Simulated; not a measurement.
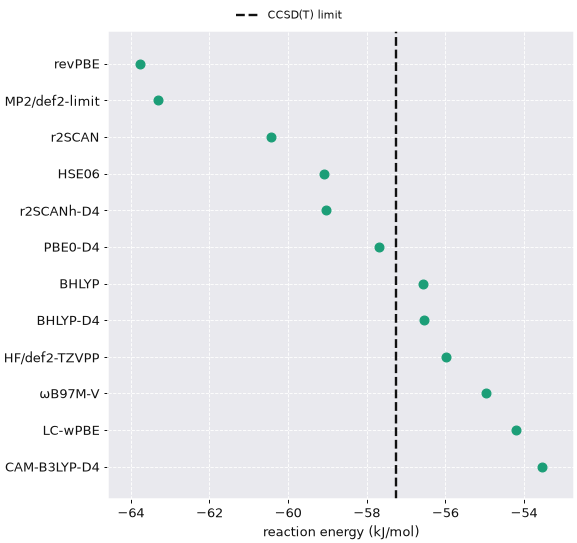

Electronic reaction energy of C₂H₅BClF (CCB(F)Cl) + HBr (Br) → BBrClF (FB(Cl)Br) + C₂H₆ (CC) (SMILES in brackets) at several levels (functionals in def2-TZVPP unless a basis is named), isolated molecules at PBE0-D4 triple-zeta geometries, minima by their frequencies, no zero-point or thermal terms. The line is frozen-core CCSD(T) at the basis limit (MP2 extrapolated from triple and quadruple zeta, plus CCSD(T) less MP2 in a smaller set). No dispersion term is added to revPBE, r2SCAN, HSE06, BHLYP and LC-wPBE.

Question: What do zero-point energy and temperature add?

Answer: Zero-point change 10.2 kJ/mol; at 298.15 K and 1 bar the CCSD(T) limit plus thermal terms gives an enthalpy of reaction of −49.3 and a free energy of −48.7 kJ/mol (harmonic PBE0-D4 modes, ideal gas).

Question: What range do the values span, the line included?

Answer: From −63.8 kJ/mol (revPBE) to −53.5 kJ/mol (CAM-B3LYP-D4).

Known limits of this run: no scalar relativity up to krypton; outer-core shells are correlated without core-valence functions, which makes the correlated values less sure; one conformer of each flexible molecule.
